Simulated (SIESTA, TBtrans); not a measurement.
# Transport through 6 layers of VN(001) between V(100) leads (relaxed at zero bias, lead layers held), part 2 of 3

A study of how the conductance of 6 layers of VN(001) between V(100) leads (relaxed at zero bias, lead layers held) changes with the level of theory. The current runs along the third cell vector; the first and last atoms are layers of the leads.

SIESTA 5.4.2 and TBtrans 5.4.2; PBE, numerical atomic orbitals (DZP), PseudoDojo norm-conserving files converted to PSML; other levels are named step by step (the session's first sound run).

So far. Step 2 (Relaxation with the leads held): The path lists 9 of the run's 10 geometries; the energy of the last one is missing from the table. From the first geometry to the last the energy changes by -0.509 eV. Step 3 (One principal layer of the lead): SIESTA lists orbital radii in bohr. The longest on the lead's atoms, 7.34 bohr, is 3.88 Å, so two such orbitals overlap up to 7.77 Å; the nearest atoms of layers two apart are 10.68 Å apart.

**4. Self-consistent junction, 0 V, case PBE, DZP, periodic**

This step: PBE, numerical atomic orbitals (DZP), PseudoDojo norm-conserving files converted to PSML; periodic run of the junction (SIESTA 5.4.2).

System of this step: 6 layers of VN(001) between V(100) leads as built, then relaxed. The cell holds 28 atoms: 22 V and 6 N. Its edges and angles: a = 2.990 Å, b = 2.990 Å, c = 36.775 Å, α = 90.0°, β = 90.0°, γ = 90.0°. Regions: left electrode layer, 6 atoms (6 V); scattering region, 16 atoms (10 V and 6 N); right electrode layer, 6 atoms (6 V). The structure's axis is c.

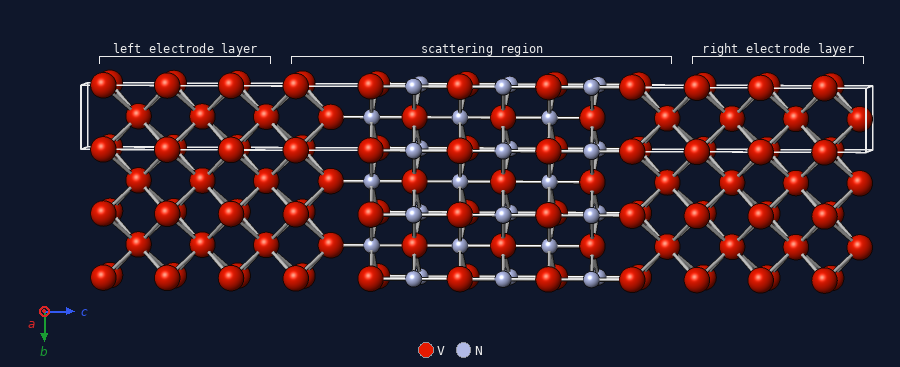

The cell of this step (vanadium red, nitrogen light blue). 1×3×1 cells are drawn. Some periodic images of atoms are drawn too.

The junction runs as a periodic cell, and its Hamiltonian is saved for the transmission.

Input file DEV.fdf:

```
SystemLabel DEV
NumberOfAtoms 28
NumberOfSpecies 2
%block ChemicalSpeciesLabel
  1 23 V
  2 7 N
%endblock ChemicalSpeciesLabel
LatticeConstant 1.0 Ang
%block LatticeVectors
  2.990000 0.000000 0.000000
  0.000000 2.990000 0.000000
  0.000000 0.000000 36.775000
%endblock LatticeVectors
AtomicCoordinatesFormat Ang
%block AtomicCoordinatesAndAtomicSpecies
  0.000000 0.000000 0.747500 1
  1.495000 1.495000 2.242500 1
  0.000000 0.000000 3.737500 1
  1.495000 1.495000 5.232500 1
  0.000000 0.000000 6.727500 1
  1.495000 1.495000 8.222500 1
  -0.000000 -0.000000 9.762064 1
  1.495000 1.495000 11.251596 1
  1.495000 1.495000 13.160604 2
  -0.000000 0.000000 13.270366 1
  0.000000 0.000000 15.282459 2
  1.495000 1.495000 15.174716 1
  1.495000 1.495000 17.299081 2
  -0.000000 0.000000 17.450939 1
  -0.000000 -0.000000 19.476011 2
  1.495000 1.495000 19.323991 1
  1.495000 1.495000 21.492751 2
  0.000000 -0.000000 21.600339 1
  0.000000 -0.000000 23.614411 2
  1.495000 1.495000 23.504413 1
  -0.000000 0.000000 25.522887 1
  1.495000 1.495000 27.012729 1
  0.000000 0.000000 28.552500 1
  1.495000 1.495000 30.047500 1
  0.000000 0.000000 31.542500 1
  1.495000 1.495000 33.037500 1
  0.000000 0.000000 34.532500 1
  1.495000 1.495000 36.027500 1
%endblock AtomicCoordinatesAndAtomicSpecies
XC.Functional GGA
XC.Authors PBE
PAO.BasisSize DZP
PAO.EnergyShift 0.01 Ry
PAO.SplitNorm 0.15
Mesh.Cutoff 300 Ry
ElectronicTemperature 300 K
Spin non-polarized
MaxSCFIterations 200
SCF.MustConverge true
SCF.DM.Tolerance 0.0001
SCF.H.Tolerance 0.001 eV
SCF.Mixer.Method Pulay
SCF.Mixer.Weight 0.05
SCF.Mixer.History 10
WriteMullikenPop 1
%block kgrid.MonkhorstPack
  10 0 0 0.0
  0 10 0 0.0
  0 0 2 0.0
%endblock kgrid.MonkhorstPack
%block TS.Elecs
  Left
  Right
%endblock TS.Elecs
%block TS.Elec.Left
  HS ELEC.TSHS
  DM-init bulk
  chemical-potential Left
  semi-inf-direction -A3
  electrode-position 1
  bulk true
  Eta 0.0001 eV
  Out-of-core false
  tbt.Out-of-core false
%endblock TS.Elec.Left
%block TS.Elec.Right
  HS ELEC.TSHS
  DM-init bulk
  chemical-potential Right
  semi-inf-direction +A3
  electrode-position end -1
  bulk true
  Eta 0.0001 eV
  Out-of-core false
  tbt.Out-of-core false
%endblock TS.Elec.Right
%block TS.ChemPots
  Left
  Right
%endblock TS.ChemPots
%block TS.ChemPot.Left
  mu V/2
  contour.eq
    begin
      C-Left
      T-Left
    end
%endblock TS.ChemPot.Left
%block TS.Contour.C-Left
  part circle
  from -90.0 eV + V/2 to -10 kT + V/2
  points 40
  method g-legendre
%endblock TS.Contour.C-Left
%block TS.Contour.T-Left
  part tail
  from prev to inf
  points 10
  method g-fermi
%endblock TS.Contour.T-Left
%block TS.ChemPot.Right
  mu -V/2
  contour.eq
    begin
      C-Right
      T-Right
    end
%endblock TS.ChemPot.Right
%block TS.Contour.C-Right
  part circle
  from -90.0 eV - V/2 to -10 kT - V/2
  points 40
  method g-legendre
%endblock TS.Contour.C-Right
%block TS.Contour.T-Right
  part tail
  from prev to inf
  points 10
  method g-fermi
%endblock TS.Contour.T-Right
TS.Elecs.Neglect.Principal true
TS.Contours.Eq.Pole 2.5 eV
%block TS.Contours.nEq
  neq
%endblock TS.Contours.nEq
%block TS.Contour.nEq.neq
  part line
  from -|V|/2 - 5 kT to |V|/2 + 5 kT
  delta 0.02 eV
  method mid-rule
%endblock TS.Contour.nEq.neq
Diag.ParallelOverK true
SaveElectrostaticPotential true
DM.UseSaveDM true
SolutionMethod diagon
TS.HS.Save true
```

On the command line:

```sh
OMP_NUM_THREADS=1 mpirun -n 4 siesta DEV.fdf > periodic.scf0.out
```

Output:

```text
[set-up: chosen lines alone; mixer, timer, moment and ruler lines and repeats of a warning are left out throughout]
                           *  WELCOME TO SIESTA  *
reinit: Reading from file DEV.fdf
reinit: System Label: DEV
Semicore shell(s) with  8 electrons included in the valence for V
# WARNING: This information might be incomplete!
siesta: System type = bulk
initatomlists: Number of atoms, orbitals, and projectors:     28   496   444
redata: Spin configuration                          = none
redata: Mesh Cutoff                                 =   300.0000 Ry
redata: Max. number of SCF Iter                     =      200
Total number of electrons:   316.000000
siesta: k-grid: Number of k-points = 116
Attempting to read DM from file... Failed...
InitMesh: MESH = 32 x 32 x 384 = 393216
InitMesh: Mesh cutoff (required, used) =   300.000   301.342 Ry
[...]
iscf     Eharris(eV)        E_KS(eV)     FreeEng(eV)     dDmax    Ef(eV) dHmax(eV)
   scf:    1   -36920.401669   -42957.560951   -42957.592015  1.778866 -4.575662493.086859
   scf:    2   560148.579608   141024.932453   141024.919693  9.390690-10.948275**********
   scf:    3   -95425.032903   -33672.741178   -33672.816861  9.152712 -4.355874**********
   scf:    4   -44488.568722   -39639.850801   -39639.945257  0.335568 -4.421305716.876373
   scf:    5   -45928.749028   -43150.753181   -43150.826701  0.359896 -4.467942479.194432
   scf:    6   -46292.540806   -44982.435169   -44982.505969  0.275542 -4.605348275.760962
   scf:    7   -38709.393077   -44234.892923   -44234.946000  0.812051 -5.147088377.432379
   scf:    8   -41349.210930   -42923.298186   -42923.360534  0.253976 -5.192128502.985718
   scf:    9   -30223.432423   -37343.266763   -37343.319154  0.362013 -5.480034860.758402
   scf:   10   -43871.258802   -40855.690264   -40855.738205  0.343862 -5.472140639.701388
   scf:   11   -47120.045642   -44639.369144   -44639.426451  0.321128 -5.672390316.719566
   scf:   12   -46110.696668   -45530.062468   -45530.128213  0.160741 -5.706235177.050352
   scf:   13   -44904.636473   -45245.320379   -45245.389080  0.122328 -5.761026225.886718
   scf:   14   -43199.758087   -45357.864563   -45357.949083  0.560608 -5.740812207.527606
   scf:   15   -44232.533156   -45582.210085   -45582.276774  0.443793 -5.760478153.493025
   scf:   16   -45951.479171   -45862.779705   -45862.849740  0.129314 -5.809707 30.590844
   scf:   17   -45876.664424   -45871.325056   -45871.398197  0.021321 -5.823464 14.995799
   scf:   18   -45825.197573   -45853.273327   -45853.346167  0.044136 -5.880996 40.676245
   scf:   19   -45842.659300   -45869.856744   -45869.936236  0.058760 -5.934716 20.838372
   scf:   20   -45863.713617   -45872.421699   -45872.497385  0.038018 -5.878672 12.113493
   scf:   21   -45872.315664   -45872.444858   -45872.520639  0.014109 -5.939349 12.769510
   scf:   22   -45870.647363   -45871.618932   -45871.694653  0.005865 -5.942847 15.068350
   scf:   23   -45873.273471   -45874.201944   -45874.280169  0.017679 -5.950767  2.409734
   scf:   24   -45871.580494   -45873.201532   -45873.281030  0.009371 -5.959843  9.465468
   scf:   25   -45874.597353   -45874.076273   -45874.154891  0.006936 -5.955299  3.965855
   scf:   26   -45874.335261   -45874.255915   -45874.334199  0.004673 -5.959996  1.240835
   scf:   27   -45874.261287   -45874.260262   -45874.338691  0.007544 -5.973685  1.238365
   scf:   28   -45874.276696   -45874.269788   -45874.348188  0.001982 -5.976036  0.864024
   scf:   29   -45874.279865   -45874.278404   -45874.356676  0.002009 -5.977680  0.080578
   scf:   30   -45874.278531   -45874.278519   -45874.356826  0.000372 -5.978438  0.117675
   scf:   31   -45874.278970   -45874.278763   -45874.357102  0.000660 -5.979170  0.136750
   scf:   32   -45874.279543   -45874.279273   -45874.357649  0.001172 -5.979713  0.084735
   scf:   33   -45874.279571   -45874.279502   -45874.357916  0.001153 -5.980959  0.052813
   scf:   34   -45874.279573   -45874.279561   -45874.358009  0.000632 -5.981849  0.025379
   scf:   35   -45874.279523   -45874.279556   -45874.358006  0.000389 -5.981220  0.026334
   scf:   36   -45874.279567   -45874.279570   -45874.358033  0.000464 -5.981954  0.014656
   scf:   37   -45874.279568   -45874.279571   -45874.358039  0.000145 -5.981731  0.010097
   scf:   38   -45874.279573   -45874.279573   -45874.358057  0.000323 -5.981998  0.005305
   scf:   39   -45874.279571   -45874.279573   -45874.358058  0.000031 -5.982026  0.005315
   scf:   40   -45874.279574   -45874.279574   -45874.358061  0.000097 -5.982099  0.004884
   scf:   41   -45874.279572   -45874.279573   -45874.358062  0.000012 -5.982105  0.003313
   scf:   42   -45874.279572   -45874.279573   -45874.358064  0.000075 -5.982130  0.004213
   scf:   43   -45874.279566   -45874.279569   -45874.358071  0.000278 -5.982305  0.003627
   scf:   44   -45874.279565   -45874.279567   -45874.358072  0.000071 -5.982374  0.004710
   scf:   45   -45874.279564   -45874.279566   -45874.358073  0.000077 -5.982419  0.002586
   scf:   46   -45874.279560   -45874.279563   -45874.358075  0.000085 -5.982475  0.001453
   scf:   47   -45874.279561   -45874.279562   -45874.358075  0.000035 -5.982492  0.001865
   scf:   48   -45874.279559   -45874.279561   -45874.358075  0.000039 -5.982509  0.001167
   scf:   49   -45874.279559   -45874.279560   -45874.358075  0.000029 -5.982521  0.000924
SCF Convergence by DM+H criterion
max |DM_out - DM_in|         :     0.0000289261
max |H_out - H_in|      (eV) :     0.0009242803
SCF cycle converged after 49 iterations
[...]
siesta: E_KS(eV) =           -45874.2796
[...]
Max    0.375724    constrained
[...]
siesta: Final energy (eV):
siesta:  Band Struct. =  -10249.946656
siesta:       Kinetic =   19399.616232
siesta:       Hartree =    8936.972596
siesta:         Edftu =       0.000000
siesta:       Eso     =       0.000000
siesta:    Ext. field =       0.000000
siesta:         Exch. =   -6887.869206
siesta:         Corr. =    -462.333119
siesta:     Bulk bias =       0.000000
siesta:   Exch.-corr. =   -7350.202325
siesta:  Ion-electron =  -40055.383777
siesta:       Ion-ion =  -26805.282286
siesta:       Ekinion =       0.000000
siesta: D3 dispersion =       0.000000
siesta:         Total =  -45874.279560
siesta:         Fermi =      -5.982521
siesta: Atomic forces (eV/Ang):
siesta:      1    0.000000    0.000000   -0.046267
siesta:      2    0.000000   -0.000000   -0.000624
siesta:      3   -0.000000    0.000000    0.005419
siesta:      4    0.000000   -0.000000    0.013088
siesta:      5   -0.000000   -0.000000    0.031335
siesta:      6    0.000000    0.000000    0.374744
siesta:      7   -0.000000   -0.000000    0.009978
siesta:      8    0.000000    0.000000   -0.046206
siesta:      9   -0.000000    0.000000   -0.119078
siesta:     10    0.000000   -0.000000    0.099346
siesta:     11   -0.000000    0.000000   -0.128362
siesta:     12   -0.000000    0.000000    0.077831
siesta:     13    0.000000    0.000000   -0.073944
siesta:     14   -0.000000    0.000000    0.023617
siesta:     15    0.000000    0.000000    0.073162
siesta:     16   -0.000000   -0.000000   -0.022506
siesta:     17    0.000000   -0.000000    0.123105
siesta:     18   -0.000000   -0.000000   -0.078473
siesta:     19    0.000000    0.000000    0.114563
siesta:     20   -0.000000   -0.000000   -0.096758
siesta:     21   -0.000000    0.000000    0.056368
siesta:     22    0.000000    0.000000   -0.009984
siesta:     23    0.000000   -0.000000   -0.375724
siesta:     24   -0.000000   -0.000000   -0.031865
siesta:     25   -0.000000   -0.000000   -0.013036
siesta:     26   -0.000000    0.000000   -0.005395
siesta:     27   -0.000000    0.000000    0.000558
siesta:     28    0.000000   -0.000000    0.046332
siesta: ----------------------------------------
siesta:    Tot   -0.000000   -0.000000    0.001227
[...]
WARNING: BASIS_ENTHALPY and BASIS_HARRIS_ENTHALPY files are deprecated. They will be removed in future releases.
[...]
Mulliken Atomic Populations:
Atom #   charge [q] valence [e]  Species
     1     0.000887   12.999113  V
     2    -0.001185   13.001185  V
     3     0.001489   12.998511  V
     4     0.001827   12.998173  V
     5    -0.005366   13.005366  V
     6     0.005911   12.994089  V
     7    -0.018974   13.018974  V
     8     0.199586   12.800414  V
     9    -0.852976    5.852976  N
    10     0.661329   12.338671  V
    11    -0.805247    5.805247  N
    12     0.821541   12.178459  V
    13    -0.822539    5.822539  N
    14     0.813703   12.186297  V
    15    -0.822530    5.822530  N
    16     0.813668   12.186332  V
    17    -0.805195    5.805195  N
    18     0.821514   12.178486  V
    19    -0.852936    5.852936  N
    20     0.661305   12.338695  V
    21     0.199562   12.800438  V
    22    -0.018938   13.018938  V
    23     0.005924   12.994076  V
    24    -0.005381   13.005381  V
    25     0.001820   12.998180  V
    26     0.001493   12.998507  V
    27    -0.001182   13.001182  V
    28     0.000889   12.999111  V
--------------------
 Total     0.000000
[...]
Job completed
Job completed
```

It took 20 min on 4 MPI ranks of Arm Neoverse N1, shared host; peak memory 1.3 GiB.

Numbers from this step:

```
free energy  : -45874.3581 eV
Fermi energy : -5.983 eV
orbitals     : 496
lead step    : 0.01068 eV
```

The potential energy less E_F, planar mean oscillates, so the rows of the table below give means over windows of 5 Å about each position, cut where the curve ends. Its first 14 maxima inside the range that stand out by 2 % of the span (Å: eV): 1.4: -6.17, 3.0: -6.06, 4.5: -6.05, 6.0: -6.15, 7.5: -6.06, 9.0: -5.44, 10.5: -6.23, 12.3: -1.86, 14.3: -3.47, 16.3: -0.984, 18.4: -3.69, 20.5: -0.983, 22.6: -3.47, 24.5: -1.86. Its first 14 minima: 0.8: -20.7, 2.2: -20.6, 3.8: -20.0, 5.3: -20.6, 6.7: -20.7, 8.2: -20.6, 9.8: -20.6, 11.2: -20.7, 13.2: -29.9, 15.2: -29.8, 17.4: -29.6, 19.3: -29.6, 21.5: -29.8, 23.6: -29.9.

Electrostatic, planar mean. Potential energy less E_F, planar mean against z; means over each step:

```tsv
z (Å)	potential energy less E_F, planar mean (eV)
0	-13.3
5	-12.4
10	-11.5
15	-14.0
20	-13.2
25	-12.7
30	-12.1
35	-13.2
```

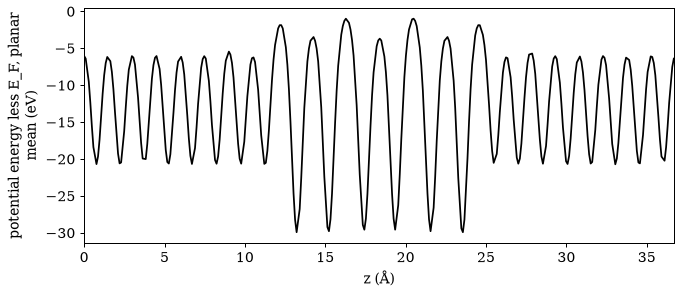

Potential energy less E_F, planar mean against z.

This run is periodic; the leads' self-energies come in only at the next step. Counted from each run's Fermi level, the end layer's on-site energies lie 0.011 eV from those of the bulk electrode, a small step on average.

**5. Transmission at zero bias, case PBE, DZP, periodic**

This step: PBE, numerical atomic orbitals (DZP), PseudoDojo norm-conserving files converted to PSML; Hamiltonian of the periodic cell between leads' self-energies (TBtrans 5.4.2).

With the Hamiltonian fixed, the transmission follows on an energy grid along the real axis; no further self-consistency is needed.

Input file TBT.fdf:

```
TS.Voltage 0 eV
TBT.HS DEV.TSHS
%block TBT.k
  18 0 0 0.0
  0 18 0 0.0
  0 0 1 0.0
%endblock TBT.k
%block TBT.Contour.line
  from -1.02 eV to 1.02 eV
  delta 0.04 eV
  method mid-rule
%endblock TBT.Contour.line
TBT.T.Bulk true
TBT.DOS.Gf true
TBT.T.Eig 0
TBT.Elecs.Eta 0.0001 eV
%include DEV.fdf
```

On the command line:

```sh
OMP_NUM_THREADS=1 mpirun -n 4 tbtrans TBT.fdf > periodic.tbt0.out
```

Output:

```text
[set-up: chosen lines alone; mixer, timer, moment and ruler lines and repeats of a warning are left out throughout]
                           *  WELCOME TO TBtrans  *
reinit: Reading from file TBT.fdf
reinit: System Label: DEV
tbt: Number of transport k-points = 164
tbt: Electronic temperature (reference)             =  300.0000 K
tbt: No applied bias
tbt:           >> Electrodes <<
tbt: >> Left
tbt:   Chemical shift                               =    0.000000 eV
tbt:   Electronic temperature                       =  300.000000 K
tbt:   Electrode self-energy imaginary Eta          =  0.1000E-03 eV
tbt: >> Right
tbt:   Chemical shift                               =    0.000000 eV
tbt:   Electronic temperature                       =  300.000000 K
tbt:   Electrode self-energy imaginary Eta          =  0.1000E-03 eV
ts:              >> TBtrans contour <<
 Left principal cell is perfect!
 Right principal cell is perfect!
Region (16): [A]-device
  [ 7 -- 22 ]
  [ 1 -- 6 ]
  [ 23 -- 28 ]
  [ 18 -- 22 ]
Region (4): [TRI] device region
tbt: [memory] sum of electrode and sparse: 14.401 MB
tbt: Estimated file size of DEV.TBT.nc: 15.933 MB
[...]
Currents (ensure entire Fermi function window):
Left -> Right, V [V] / I [A]:  0.00000     V /  0.00000     A
Left -> Right, V [V] / P [W]:  0.00000     V /  0.00000     W
```

Elapsed: 8.9 min, on 4 MPI ranks; peak memory 0.23 GiB.

Numbers from this step:

| Property | Result |
| --- | --- |
| transmission at the Fermi level | 0.3376 |
| open channels of the lead | 2.537 |
| conductance | 0.3239 G₀ |
| conductance per area | 2.81e14 S/m² |

One spin. Table of transmission by energy, zero at the Fermi level:

```tsv
energy (eV)	transmission
-1.000	0.265
-0.920	0.286
-0.800	0.299
-0.720	0.291
-0.640	0.341
-0.600	0.290
-0.520	0.265
-0.400	0.251
-0.320	0.236
-0.200	0.291
-0.160	0.327
-0.120	0.320
0.000	0.338
0.080	0.379
0.120	0.294
0.200	0.323
0.240	0.367
0.320	0.290
0.360	0.319
0.400	0.267
0.480	0.192
0.600	0.214
0.720	0.181
0.800	0.177
0.880	0.142
1.000	0.196
```

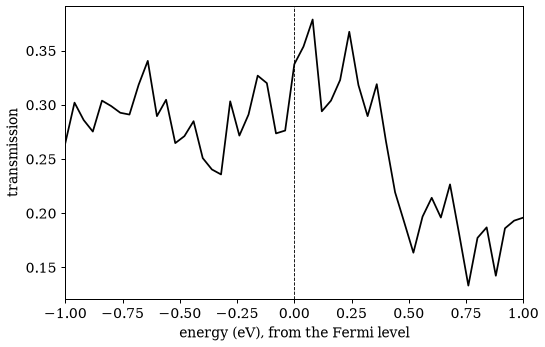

Transmission, plotted against energy.

At the mean Fermi level; k in fractions of b1, b2. Transmission by k, the first 40 of 164 rows:

```tsv
k1	k2	weight	t
-0.4444	0	0.006173	0.5136
-0.3889	0	0.006173	0.9046
-0.3333	0	0.006173	1.034
-0.2778	0	0.006173	1.516
-0.2222	0	0.006173	1.658
-0.1667	0	0.006173	0.5481
-0.1111	0	0.006173	0.1222
-0.05556	0	0.006173	7.79e-5
0	0	0.003086	6.93e-8
0.5	0	0.003086	0.6166
-0.4444	0.05556	0.006173	0.7147
-0.3889	0.05556	0.006173	0.6641
-0.3333	0.05556	0.006173	0.3705
-0.2778	0.05556	0.006173	1.558
-0.2222	0.05556	0.006173	0.4661
-0.1667	0.05556	0.006173	1.042
-0.1111	0.05556	0.006173	0.07389
-0.05556	0.05556	0.006173	2.66e-4
0	0.05556	0.006173	7.79e-5
0.05556	0.05556	0.006173	2.66e-4
0.1111	0.05556	0.006173	0.07389
0.1667	0.05556	0.006173	1.042
0.2222	0.05556	0.006173	0.4661
0.2778	0.05556	0.006173	1.558
0.3333	0.05556	0.006173	0.3705
0.3889	0.05556	0.006173	0.6641
0.4444	0.05556	0.006173	0.7147
0.5	0.05556	0.006173	1.368
-0.4444	0.1111	0.006173	0.9639
-0.3889	0.1111	0.006173	0.05572
-0.3333	0.1111	0.006173	0.06605
-0.2778	0.1111	0.006173	0.01035
-0.2222	0.1111	0.006173	0.06873
-0.1667	0.1111	0.006173	0.1956
-0.1111	0.1111	0.006173	0.204
-0.05556	0.1111	0.006173	0.07389
0	0.1111	0.006173	0.1222
0.05556	0.1111	0.006173	0.07389
0.1111	0.1111	0.006173	0.204
0.1667	0.1111	0.006173	0.1956
```

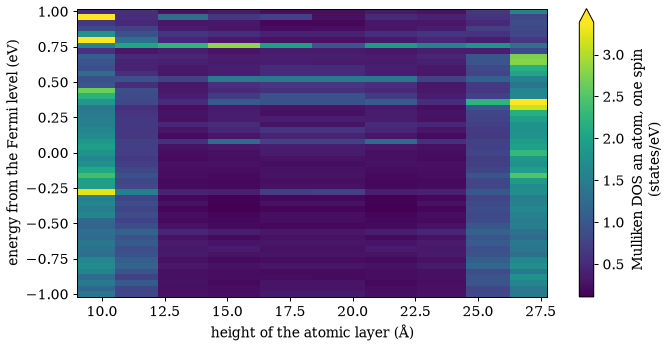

Mulliken DOS an atom, one spin over height of the atomic layer and energy from the Fermi level.

One spin. Open channels of the lead against energy, zero at the Fermi level:

```tsv
energy (eV)	open channels of the lead
-1.000	1.92
-0.920	2.00
-0.800	2.13
-0.720	2.22
-0.600	2.10
-0.520	2.30
-0.400	2.28
-0.320	2.57
-0.200	2.82
-0.120	2.77
0.000	2.54
0.120	2.23
0.200	2.03
0.320	1.71
0.400	1.29
0.480	1.23
0.600	1.17
0.720	1.05
0.800	1.08
0.880	1.07
1.000	1.01
```

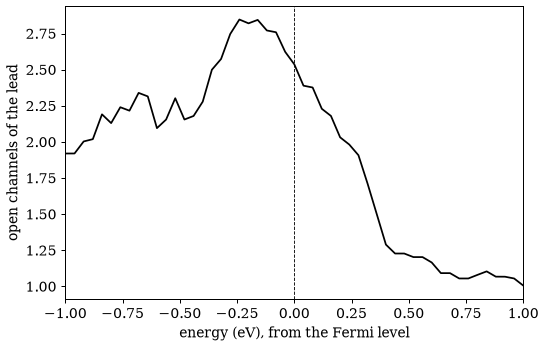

Open channels of the lead, plotted against energy.

One spin; device region. The density of states, device by energy, zero at the Fermi level; read off at these points:

```tsv
energy (eV)	density of states, device (states/eV)
-1.000	7.69
-0.880	7.42
-0.760	8.03
-0.640	8.61
-0.520	7.06
-0.400	6.47
-0.280	13.6
-0.160	9.43
-0.040	7.71
0.000	8.74
0.040	9.06
0.080	15.4
0.160	10.1
0.280	8.51
0.360	22.0
0.400	13.2
0.520	18.9
0.640	9.52
0.760	29.5
0.880	6.67
0.960	26.5
1.000	6.54
```

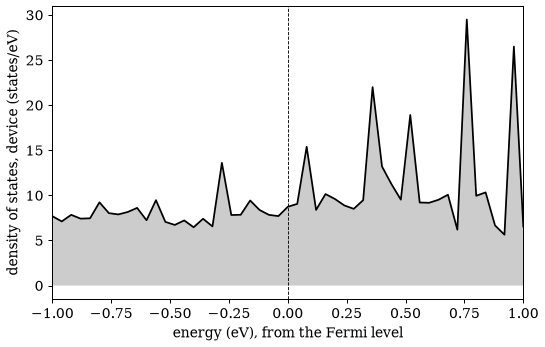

Density of states, device, plotted against energy.

The conductance is 0.324 G0. By hand: With G0 = 2e²/h = 77.48 µS, G = 0.324 × 77.48 µS = 25.1 µS, a resistance of 39.8 kΩ a cell. Per area that is a resistance of 0.00356 Ω µm², or 3.11 fΩ m² once the contact resistance of the lead's 2.526 channels (thermal mean) is taken off.

(Continued in part 3 of 3.)

[Logs are printed without paths, hosts, clocks, repeated set-up lines and the standing remarks that a program may print on its own settings, such as how far it seeks lower states.]

[Hosts, paths, dates, database ids (printed as entryN), source tags and the programs' standing remarks are cut or masked in the printed files.]

[The hand estimate by Mott's formula is printed only where it lies within 25 % of the full integral.]
